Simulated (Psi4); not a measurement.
# GaBr: geometry relaxation (part 1 of 3)

GaBr, computed with wB97X-D/pcseg-1, RKS (Psi4 1.11).

The atoms were displaced at random from an optimised geometry.

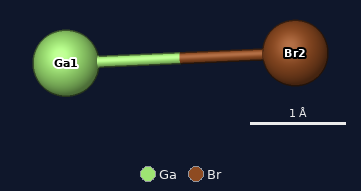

*The structure as given in the input (ball-and-stick view, seen at a tilt; atoms are numbered from 1 in the order of the input). Sticks mark near contacts.*

Bond lengths as drawn: Br–Ga 2.47 Å.

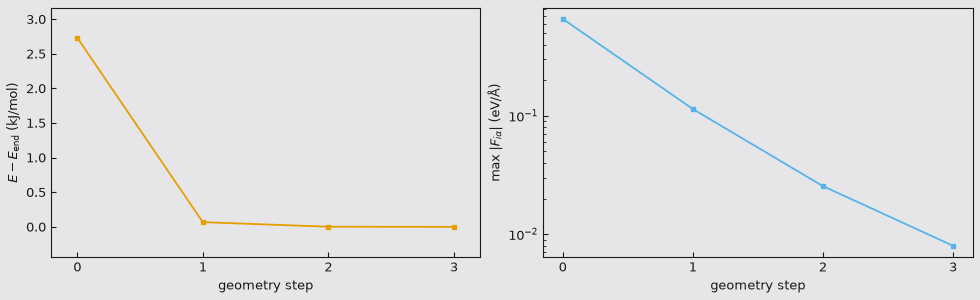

*Progress of the relaxation, step by step (steps are counted from 0).*

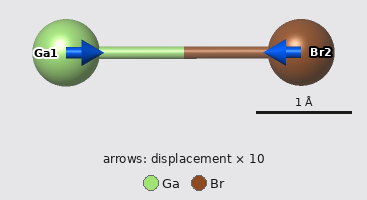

*The starting structure with the displacements as blue arrows, magnified 10 times (ball-and-stick view, seen at a tilt). The two geometries are laid on each other by the best rigid fit.*

The largest moves after the best rigid fit, 0.040 Å, are those of Ga1 and Br2. By element the largest moves are Ga 0.040 Å, Br 0.040 Å. Among the contacts that change: Ga1–Br2 2.475 → 2.395 Å. After 3 geometry steps the energy has fallen by 2.73 kJ/mol. The largest force component goes from 0.66 to 0.008 eV/Å. (Atoms are counted from 1 in the order of the input.)

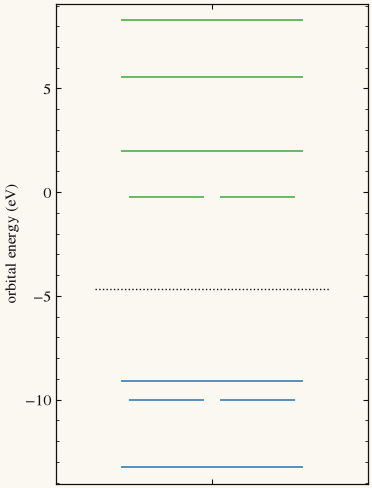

*Orbital energies near the frontier; the dotted line parts filled from empty levels, and levels within 0.02 eV of each other stand side by side.*

Highest filled −9.12 eV, lowest empty −0.25 eV, 8.87 eV apart.

The input that produced these results follows, with the program's output.

## Input (brga.in)
```
memory 1.6 GB

molecule m {
  0 1
  Ga     0.089393    -0.030357     0.002089
  Br    -0.091270     0.004712     2.470083
}

set basis pcseg-1
set reference rks
set df_basis_scf def2-universal-jkfit

E, wfn = opt('wb97x-d', return_wfn=True)
print_variables()
```

Launch command:
```bash
psi4 brga.in brga.out -n 1
```

## Log
```
Psi4 1.11 release

gradient() will perform analytic gradient computation.

   => Loading Basis Set <=

    Name: PCSEG-1
    Role: ORBITAL
    Keyword: BASIS

   => WB97X-D: Empirical Dispersion <=

    Chai and Head-Gordon Dispersion Correction

        s6 =       1.000000

         ---------------------------------------------------------
                                   SCF
                              RKS Reference
                        1 Threads,   1525 MiB Core
         ---------------------------------------------------------

  ==> Geometry <==

    Molecular point group: c2v
    Full point group: C_inf_v

    Geometry (in Angstrom), charge = 0, multiplicity = 1:

       Center              X                  Y                   Z               Mass
    ------------   -----------------  -----------------  -----------------  -----------------
         GA           0.000000000000     0.000000000000    -1.321060437883    68.925573500000
         BR          -0.000000000000     0.000000000000     1.153785686297    78.918337600000

  Running in c2v symmetry.

  Rotational constants: A = ************  B =      0.07481  C =      0.07481 [cm^-1]
  Rotational constants: A = ************  B =   2242.67284  C =   2242.67284 [MHz]
  Nuclear repulsion =  231.997160537533375

  Charge       = 0
  Multiplicity = 1
  Electrons    = 66
  Nalpha       = 33
  Nbeta        = 33

  ==> Algorithm <==

  SCF Algorithm Type is DF.
  DIIS enabled.
  MOM disabled.
  Fractional occupation disabled.
  Guess Type is SAD.
  Energy threshold   = 1.00e-08
  Density threshold  = 1.00e-08
  Integral threshold = 1.00e-12

  ==> Primary Basis <==

  Basis Set: PCSEG-1
    Blend: PCSEG-1
    Number of shells: 22
    Number of basis functions: 54
    Number of Cartesian functions: 58
    Spherical Harmonics?: true
    Max angular momentum: 2

  ==> DFT Potential <==

   => LibXC <=

    Version 7.1.2

   => Composite Functional: WB97X-D <=

    wB97X-D Hyb-GGA Exchange-Correlation Functional

    Deriv               =              1
    GGA                 =           TRUE
    Meta                =          FALSE

    Exchange Hybrid     =           TRUE
    MP2 Hybrid          =          FALSE

   => Exchange-Correlation Functionals <=

    1.0000   wB97X-D range-separated functional

   => Exact (HF) Exchange <=

    0.7780            HF,LR [omega = 0.2000]
    0.2220               HF

   => LibXC Density Thresholds  <==

    XC_HYB_GGA_XC_WB97X_D:  1.00E-14

   => Molecular Quadrature <=

    Radial Scheme          =       TREUTLER
    Pruning Scheme         =           NONE
    Nuclear Scheme         =       TREUTLER

    Blocking Scheme        =         OCTREE
    BS radius alpha        =              1
    Pruning alpha          =              1
    Radial Points          =             75
    Spherical Points       =            302
    Total Points           =          42009
    Total Blocks           =            399
    Max Points             =            256
    Max Functions          =             50
    Weights Tolerance      =       1.00E-15

   => Loading Basis Set <=

    Name: DEF2-UNIVERSAL-JKFIT
    Role: JKFIT
    Keyword: DF_BASIS_SCF

  ==> Integral Setup <==

  DFHelper Memory: AOs need 0.037 GiB; user supplied 1.066 GiB.
  SCF_SUBTYPE=INCORE selected. In-core MEM_DF algorithm will be used.
  Using in-core AOs.

  ==> MemDFJK: Density-Fitted J/K Matrices <==

    J tasked:                   Yes
    K tasked:                   Yes
    wK tasked:                  Yes
    Omega:                2.000E-01
    Memory [MiB]:              1091
    Algorithm:                 Core
    Schwarz Cutoff:           1E-12
    Mask sparsity (%):       2.8807
    Fitting Condition:        1E-10

   => Auxiliary Basis Set <=

  Basis Set: DEF2-UNIVERSAL-JKFIT
    Blend: DEF2-UNIVERSAL-JKFIT
    Number of shells: 120
    Number of basis functions: 532
    Number of Cartesian functions: 742
    Spherical Harmonics?: true
    Max angular momentum: 5

  Cached 100.0% of DFT collocation blocks in 0.051 [GiB].

  Minimum eigenvalue in the overlap matrix is 2.3611853049E-02.
  Reciprocal condition number of the overlap matrix is 7.7968444919E-03.
    Using symmetric orthogonalization.

  ==> Pre-Iterations <==

  SCF Guess: Superposition of Atomic Densities via on-the-fly atomic UHF (no occupation information).

   -------------------------
    Irrep   Nso     Nmo
   -------------------------
     A1        26      26
     A2         4       4
     B1        12      12
     B2        12      12
   -------------------------
    Total      54      54
   -------------------------

  ==> Iterations <==

                           Total Energy        Delta E     RMS |[F,P]|

   @DF-RKS iter SAD: -4492.81065332846993   -4.49281e+03   0.00000e+00
   @DF-RKS iter   1: -4498.23646192914566   -5.42581e+00   2.94091e-02 ADIIS/DIIS
   @DF-RKS iter   2: -4498.64394446668393   -4.07483e-01   1.08461e-02 ADIIS/DIIS
   @DF-RKS iter   3: -4498.68739669900151   -4.34522e-02   1.12825e-03 ADIIS/DIIS
   @DF-RKS iter   4: -4498.68826680976781   -8.70111e-04   3.38962e-04 ADIIS/DIIS
   @DF-RKS iter   5: -4498.68835911940823   -9.23096e-05   9.32669e-05 DIIS
   @DF-RKS iter   6: -4498.68836580245352   -6.68305e-06   2.22685e-05 DIIS
   @DF-RKS iter   7: -4498.68836627991004   -4.77457e-07   4.81912e-06 DIIS
   @DF-RKS iter   8: -4498.68836631039085   -3.04808e-08   9.73013e-07 DIIS
   @DF-RKS iter   9: -4498.68836631343038   -3.03953e-09   2.02482e-07 DIIS
   @DF-RKS iter  10: -4498.68836631356862   -1.38243e-10   3.59286e-08 DIIS
   @DF-RKS iter  11: -4498.68836631357135   -2.72848e-12   3.51927e-09 DIIS
  Energy and wave function converged.

  ==> Post-Iterations <==

   Electrons on quadrature grid:
      Ntotal   =   65.9999995055 ; deviation = -4.945e-07

    Orbital Energies [Eh]
    ---------------------

    Doubly Occupied:

       1A1  -482.979937     2A1  -372.734862     3A1   -62.573172
       4A1   -56.401188     1B2   -56.400356     1B1   -56.400356
       5A1   -46.051612     2B2   -40.807741     2B1   -40.807741
       6A1   -40.806316     7A1    -8.763513     8A1    -6.605500
       3B1    -6.601690     3B2    -6.601690     9A1    -5.635351
       4B1    -3.930581     4B2    -3.930581    10A1    -3.925570
      11A1    -2.712658     5B2    -2.711481     5B1    -2.711481
       1A2    -2.708413    12A1    -2.708392     2A2    -0.972274
      13A1    -0.972265    14A1    -0.969698     6B2    -0.968341
       6B1    -0.968341    15A1    -0.821214    16A1    -0.482563
       7B2    -0.358792     7B1    -0.358792    17A1    -0.336893

    Virtual:

       8B2    -0.013621     8B1    -0.013621    18A1     0.062988
      19A1     0.206723    20A1     0.301654     9B2     0.305447
       9B1     0.305447    21A1     0.308224     3A2     0.308226
      10B2     0.347933    10B1     0.347933    22A1     0.416023
       4A2     0.581132    23A1     0.581146    24A1     0.606385
      11B2     0.637441    11B1     0.637441    25A1     0.704106
      12B2     0.807151    12B1     0.807151    26A1     1.049951

    Final Occupation by Irrep:
             A1    A2    B1    B2
    DOCC [    17,    2,    7,    7 ]
    NA   [    17,    2,    7,    7 ]
    NB   [    17,    2,    7,    7 ]

  @DF-RKS Final Energy: -4498.68836631357135

   => Energetics <=

    Nuclear Repulsion Energy =            231.9971605375333752
    One-Electron Energy =               -6730.2849539116323285
    Two-Electron Energy =                2124.2161058981064343
    DFT Exchange-Correlation Energy =    -124.6165898892611068
    Empirical Dispersion Energy =          -0.0000889483171692
    VV10 Nonlocal Energy =                  0.0000000000000000
    Total Energy =                      -4498.6883663135713505

Computation Completed

Properties will be evaluated at   0.000000,   0.000000,   0.000000 [a0]

Properties computed using the SCF density matrix

 Multipole Moments:

 ------------------------------------------------------------------------------------
     Multipole            Electronic (a.u.)      Nuclear  (a.u.)        Total (a.u.)
 ------------------------------------------------------------------------------------

 L = 1.  Multiply by 2.5417464519 to convert [e a0] to [Debye]
 Dipole X            :          0.0000000            0.0000000            0.0000000
 Dipole Y            :          0.0000000           -0.0000000           -0.0000000
 Dipole Z            :         -0.1940499           -1.0778517           -1.2719016
 Magnitude           :                                                    1.2719016

 ------------------------------------------------------------------------------------

	total time  =          1 seconds =       0.02 minutes

         ------------------------------------------------------------
                                   SCF GRAD
         ------------------------------------------------------------

  ==> Geometry <==

    Molecular point group: c2v
    Full point group: C_inf_v

    Geometry (in Angstrom), charge = 0, multiplicity = 1:

       Center              X                  Y                   Z               Mass
    ------------   -----------------  -----------------  -----------------  -----------------
         GA           0.000000000000    -0.000000000000    -1.321060437883    68.925573500000
         BR           0.000000000000     0.000000000000     1.153785686297    78.918337600000

  Nuclear repulsion =  231.997160537533375

  ==> Basis Set <==

  Basis Set: PCSEG-1
    Blend: PCSEG-1
    Number of shells: 22
    Number of basis functions: 54
    Number of Cartesian functions: 58
    Spherical Harmonics?: true
    Max angular momentum: 2

  ==> DFJKGrad: Density-Fitted SCF Gradients <==

    Gradient:                    1
    J tasked:                  Yes
    K tasked:                  Yes
    wK tasked:                 Yes
    Omega:               2.000E-01
    Integrals threads:           1
    Memory [MiB]:             1144
    Schwarz Cutoff:          1E-12
    Fitting Condition:       1E-10

   => Auxiliary Basis Set <=

  Basis Set: DEF2-UNIVERSAL-JKFIT
    Blend: DEF2-UNIVERSAL-JKFIT
    Number of shells: 120
    Number of basis functions: 532
    Number of Cartesian functions: 742
    Spherical Harmonics?: true
    Max angular momentum: 5

   => Molecular Quadrature <=

    Radial Scheme          =       TREUTLER
    Pruning Scheme         =           NONE
    Nuclear Scheme         =       TREUTLER

    Blocking Scheme        =         OCTREE
    BS radius alpha        =              1
    Pruning alpha          =              1
    Radial Points          =             75
    Spherical Points       =            302
    Total Points           =          42009
    Total Blocks           =            399
    Max Points             =            256
    Max Functions          =             50
    Weights Tolerance      =       1.00E-15

  -Total Gradient:
     Atom            X                  Y                   Z
    ------   -----------------  -----------------  -----------------
       1       -0.000000000000     0.000000000000    -0.012849482125
       2        0.000000000000     0.000000000000     0.012886430560

	total time  =          1 seconds =       0.02 minutes

    			-----------------------------------------

    			 OPTKING 3.0: for geometry optimizations

    			        with contributions from

    			-----------------------------------------

	                            ===> Fragment 1 <==

	 Z (Atomic Numbers)          Masses                          Geom
	      31.000000            68.925573          0.00000000 -0.00000000 -2.49644242
	      35.000000            78.918338          0.00000000  0.00000000  2.18033895

	 - Coordinate -           - BOHR/RAD -       - ANG/DEG -
	 R(1,2)           =         4.676781           2.474846

	        --- Internal Coordinate Step in ANG or DEG, aJ/ANG or AJ/DEG ---
	-------------------------------------------------------------------------------
	           Coordinate      Previous         Force          Change          New
	           ----------      --------        ------          ------        ------
	               R(1,2)       2.47485       -0.10602       -0.06855       2.40629
	-------------------------------------------------------------------------------

	                                 ==> Convergence Check <==

	Measures of convergence in internal coordinates in au.

	Criteria marked as inactive (o), active & met (*), and active & unmet ( ).
```

Run time: the Psi4 run behind this (2 atoms in its input) needed 19 s on one thread of Intel Xeon 6975P-C (Granite Rapids). The host was shared, so the time is rough.
